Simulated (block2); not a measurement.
**BCl (SMILES [B]Cl): DMRG/STO-3G**

Aim: the vertical ionisation energy of BCl at DMRG/STO-3G, from 2 runs. 

The results are computed with block2 0.5.4.

9 further runs of the same task are left out: 9 set aside as unsound or not needed.

**1. The molecule**

BCl has 2 atoms, charge 0, and is taken as a singlet. SMILES: `[B]Cl`. Geometry: relaxed at GFN2-xTB.

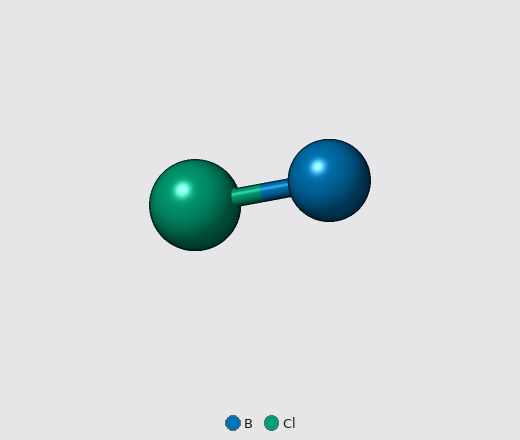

Viewed from a chosen angle; boron blue, chlorine teal.

**2. The energy at DMRG/STO-3G**

Contents of make_fcidump.py:

```python
from pyscf import ao2mo, cc, dft, gto, mcscf, mp, scf
from pyscf.tools import fcidump

mol = gto.M(atom="""
B      0.000000     0.000000     0.000000
Cl     0.000000     0.000000     1.578530
""", basis="sto-3g", spin=0, verbose=3)
print("nao = %d" % (mol.nao))
mf = scf.RHF(mol)
mf.conv_tol = 1e-10
mf.max_cycle = 200
mf.kernel()
if not mf.converged:
    mf = mf.newton().run(mf.mo_coeff, mf.mo_occ)
print(f"E(HF) = {mf.e_tot:.10f}")
# MP2, CCSD and CCSD(T) with the same frozen core
ref = mf
pt = mp.MP2(ref, frozen=6).run()
mycc = cc.CCSD(ref, frozen=6)
mycc.max_cycle = 150
mycc.kernel()
print("E(MP2) = %.10f" % (pt.e_tot))
if mycc.converged:
    print("CCSD total energy = %.10f" % (mycc.e_tot))
    print("CCSD(T) total energy = %.10f" % (mycc.e_tot + mycc.ccsd_t()))
    print(f"T1 diagnostic = {mycc.get_t1_diagnostic():.4f}")
# a few density functionals on the same geometry and basis
ks = dft.RKS(mol, xc="hse06").set(conv_tol=1e-9, verbose=3).run()
if ks.converged:
    print(f"E(HSE06) = {ks.e_tot:.8f}")
ks = dft.RKS(mol, xc="blyp").set(conv_tol=1e-9, verbose=3).run()
if ks.converged:
    print(f"E(BLYP) = {ks.e_tot:.8f}")
ks = dft.RKS(mol, xc="m062x").set(conv_tol=1e-9, verbose=3).run()
if ks.converged:
    print(f"E(M06-2X) = {ks.e_tot:.8f}")
# natural orbitals of MP2 give a compact matrix product state
occ_no, mo = mcscf.addons.make_natural_orbitals(mp.MP2(mf, frozen=6).run())
mf.mo_coeff = mo
# FCIDUMP for the DMRG program
cas = mcscf.CASCI(mf, 8, 10)
h1, ecore = cas.get_h1eff()
fcidump.from_integrals("FCIDUMP", h1, cas.get_h2eff(), 8, 10, nuc=ecore, ms=0)
# exact diagonalisation in the same space
ci = mcscf.CASCI(mf, 8, (5, 5))
ci.fix_spin_(ss=0)
ci.fcisolver.conv_tol = 1e-10
ci.fcisolver.max_cycle = 200
ci.kernel()
print(f"FCI energy = {ci.e_tot:.10f}")
```

Contents of input.conf:

```
sym c1
orbitals FCIDUMP
nelec 10
spin 0
irrep 1
schedule
0 50 1E-09 1E-04
4 75 1E-09 1E-04
6 100 1E-09 1E-05
10 100 1E-10 0.0
end
maxiter 16
sweep_tol 1E-06
fiedler
mem 2g
num_thrds 1
prefix ./tmp
outputlevel 2
onepdm
```

The run is started by

```bash
python make_fcidump.py && block2main input.conf
```

Log:

```text
$ python make_fcidump.py
nao = 14
converged SCF energy = -478.825500565346
E(HF) = -478.8255005653
E(RMP2) = -478.865013862084  E_corr = -0.0395132967378979
E(SCS-RMP2) = -478.867324528222  E_corr = -0.0418239628762802
E(CCSD) = -478.8861637064781  E_corr = -0.06066314113243533
E(MP2) = -478.8650138621
CCSD total energy = -478.8861637065
CCSD(T) correction = -0.00221316014470814
CCSD(T) total energy = -478.8883768666
T1 diagnostic = 0.0133
converged SCF energy = -479.437871304087
E(HSE06) = -479.43787130
converged SCF energy = -479.524177467204
E(BLYP) = -479.52417747
converged SCF energy = -479.61444502014
E(M06-2X) = -479.61444502
E(RMP2) = -478.865013862084  E_corr = -0.0395132967378979
E(SCS-RMP2) = -478.867324528222  E_corr = -0.0418239628762802
CASCI E = -478.888738072315  E(CI) = -24.1422234733345  S^2 = 0.0000000
FCI energy = -478.8887380723

$ block2main input.conf

[... 80 lines left out ...]
 <-- Site =    0-   1 .. Mmps =   12 Ndav =   1 E =   -478.8887373868 Error = 1.13e-17 FLOPS = 2.51e+08 Tdav = 0.00 T = 0.01
[... 44 lines left out ...]
 --> Site =    3-   4 .. Mmps =   75 Ndav =   4 E =   -478.8887380716 Error = 5.33e-07 FLOPS = 6.62e+08 Tdav = 0.01 T = 0.03
[... 44 lines left out ...]
 <-- Site =    6-   7 .. Mmps =    3 Ndav =   1 E =   -478.8887380699 Error = 0.00e+00 FLOPS = 3.34e+08 Tdav = 0.00 T = 0.00
[... 35 lines left out ...]
 <-- Site =    2-   3 .. Mmps =  100 Ndav =   1 E =   -478.8887380722 Error = 1.28e-10 FLOPS = 7.34e+08 Tdav = 0.00 T = 0.04
[... 53 lines left out ...]
 <-- Site =    5-   6 .. Nterms =            5 Error =  0.000000000000/ 0.000000000000 FLOPS = 4.63e+07 Tmult = 0.00 T = 0.00
 <-- Site =    4-   5 .. Nterms =            7 Error =  0.000000000000/ 0.000000000000 FLOPS = 4.34e+08 Tmult = 0.00 T = 0.00
 <-- Site =    3-   4 .. Nterms =            9 Error =  0.000000000000/ 0.000000000000 FLOPS = 4.26e+08 Tmult = 0.00 T = 0.01
 <-- Site =    2-   3 .. Nterms =           11 Error =  0.000000000000/ 0.000000000000 FLOPS = 5.13e+08 Tmult = 0.00 T = 0.01
 <-- Site =    1-   2 .. Nterms =           13 Error =  0.000000000000/ 0.000000000000 FLOPS = 4.40e+08 Tmult = 0.00 T = 0.01
 <-- Site =    0-   1 .. Nterms =           15 Error =  0.000000000000/ 0.000000000000 FLOPS = 1.30e+08 Tmult = 0.00 T = 0.01
[... 7 lines left out ...]
NPDM Sorting | Nsites =     8 | Nmaxops =  2 | DotSite = 2 | SymbolFree = T | Compressed = T | LowMem = F | Mem = 512 B
 Site =     0 ..  T = 0.000
 Site =     1 ..  T = 0.000
 Site =     2 ..  T = 0.000
 Site =     3 ..  T = 0.000
 Site =     4 ..  T = 0.000
 Site =     5 ..  T = 0.000
 Site =     6 ..  T = 0.000
Ttotal =      0.000

DMRG OCC =   2.000 1.988 1.988 1.987 1.872 0.074 0.074 0.018
```

Wall time 8.7 s (1 thread of Intel Xeon at 2.50GHz (Skylake/Cascade Lake), shared host); peak memory 0.18 GiB.

**3. The doublet cation: the energy at DMRG/STO-3G**

Contents of integrals.py:

```python
from pyscf import ao2mo, cc, dft, gto, mcscf, mp, scf
from pyscf.tools import fcidump

mol = gto.M(atom="""
B      0.00000000     0.00000000     0.00000000
Cl     0.00000000     0.00000000     2.98298938
""", basis="sto-3g", unit="bohr", charge=1, spin=1, verbose=3, max_memory=2000)
print("basis functions = %d" % (mol.nao))
mf = scf.ROHF(mol)
mf.conv_tol = 1e-10
mf.max_cycle = 200
mf.kernel()
if not mf.converged:
    mf = mf.newton().run(mf.mo_coeff, mf.mo_occ)
print(f"E(HF) = {mf.e_tot:.10f}")
# MP2, CCSD and CCSD(T) with the same frozen core
ref = scf.UHF(mol).run(mf.make_rdm1(), conv_tol=1e-10)
pt = mp.MP2(ref, frozen=6).run()
mycc = cc.CCSD(ref, frozen=6)
mycc.max_cycle = 150
mycc.kernel()
print("E(MP2) = %.10f" % (pt.e_tot))
if mycc.converged:
    print("E(CCSD) = %.10f" % (mycc.e_tot))
    print(f"E(CCSD(T)) = {mycc.e_tot + mycc.ccsd_t():.10f}")
# a few density functionals on the same geometry and basis
ks = dft.UKS(mol, xc="hse06").set(conv_tol=1e-9, verbose=3).run(mf.make_rdm1())
if ks.converged:
    print(f"E(HSE06) = {ks.e_tot:.8f}")
ks = dft.UKS(mol, xc="blyp").set(conv_tol=1e-9, verbose=3).run(mf.make_rdm1())
if ks.converged:
    print("E(BLYP) = %.8f" % (ks.e_tot))
ks = dft.UKS(mol, xc="m062x").set(conv_tol=1e-9, verbose=3).run(mf.make_rdm1())
if ks.converged:
    print("E(M06-2X) = %.8f" % (ks.e_tot))
# rotate to MP2 natural orbitals
occ_no, mo = mcscf.addons.make_natural_orbitals(mp.MP2(mf.to_uhf(), frozen=6).run())
mf.mo_coeff = mo
# FCIDUMP for the DMRG program
cas = mcscf.CASCI(mf, 8, 9)
h1, ecore = cas.get_h1eff()
fcidump.from_integrals("FCIDUMP", h1, cas.get_h2eff(), 8, 9, nuc=ecore, ms=1)
# exact diagonalisation in the same space
ci = mcscf.CASCI(mf, 8, (5, 4))
ci.fix_spin_(ss=0.75)
ci.fcisolver.conv_tol = 1e-10
ci.fcisolver.max_cycle = 200
ci.kernel()
print("FCI energy = %.10f" % (ci.e_tot))
```

Contents of block.conf:

```
sym c1
orbitals FCIDUMP
nelec 9
spin 1
irrep 1
occ 2 2 2 2 1 0 0 0
cbias 0.3
schedule
0 50 1E-08 1E-04
3 75 1E-08 1E-04
6 100 1E-08 1E-05
9 100 1E-09 0.0
end
maxiter 15
sweep_tol 1E-07
fiedler
mem 2g
num_thrds 1
prefix ./tmp
outputlevel 1
onepdm
```

The run is started by

```bash
python integrals.py && block2main block.conf
```

Log:

```text
$ python integrals.py
[... 1 line left out ...]
converged SCF energy = -478.573675438386
[... 9 lines left out ...]
converged SCF energy = -479.150227425486  <S^2> = 0.76164789  2S+1 = 2.0116142
[... 3 lines left out ...]
converged SCF energy = -479.321893484474  <S^2> = 0.75978091  2S+1 = 2.0097571
[... 41 lines left out ...]
integral sym error =            0
[... 46 lines left out ...]
DMRG Energy = -478.632915900283024
[... 2 lines left out ...]
Build NPDM MPO | Nsites =     8 | Nmaxops =  2 | SymbolFree = T | Cutoff = 0.00e+00
 Site =     0 /     8 .. L =        4 R =        1 M =            0 Tmid = 0.000 T = 0.000
 Site =     1 /     8 .. L =        4 R =       15 M =           15 Tmid = 0.000 T = 0.000
 Site =     2 /     8 .. L =        4 R =       13 M =           13 Tmid = 0.000 T = 0.000
 Site =     3 /     8 .. L =        4 R =       11 M =           11 Tmid = 0.000 T = 0.000
 Site =     4 /     8 .. L =        4 R =        9 M =            9 Tmid = 0.000 T = 0.000
 Site =     5 /     8 .. L =        4 R =        7 M =            7 Tmid = 0.000 T = 0.000
 Site =     6 /     8 .. L =        4 R =        5 M =            5 Tmid = 0.000 T = 0.000
 Site =     7 /     8 .. L =        1 R =        4 M =            4 Tmid = 0.000 T = 0.000
Ttotal =      0.000

Expectation | Direction =  forward | BRA bond dimension =  100 | KET bond dimension =  100
Time elapsed =      0.070
NPDM Sorting | Nsites =     8 | Nmaxops =  2 | DotSite = 2 | SymbolFree = T | Compressed = T | LowMem = F | Mem = 512 B
Ttotal =      0.000

DMRG OCC =   1.999 1.970 1.961 1.961 0.997 0.045 0.045 0.022
```

It took 12 s on 1 thread of Intel Xeon at 2.50GHz (Skylake/Cascade Lake), shared host; peak memory 0.18 GiB.

**4. Results**

At DMRG/STO-3G, 6 core orbitals frozen:

| quantity | value |
| --- | --- |
| run 1, DMRG/STO-3G: total energy | -478.88874 Eh |
| run 1, DMRG/STO-3G: T1 diagnostic of the CCSD step | 0.013 |
| doublet cation: total energy | -478.63292 Eh |
| vertical ionisation energy (to the doublet cation) | 6.961 eV |

In words: Removing an electron at fixed nuclei costs 6.96 eV (161 kcal/mol). In a minimal basis such a difference can be off by several eV, whatever the method.
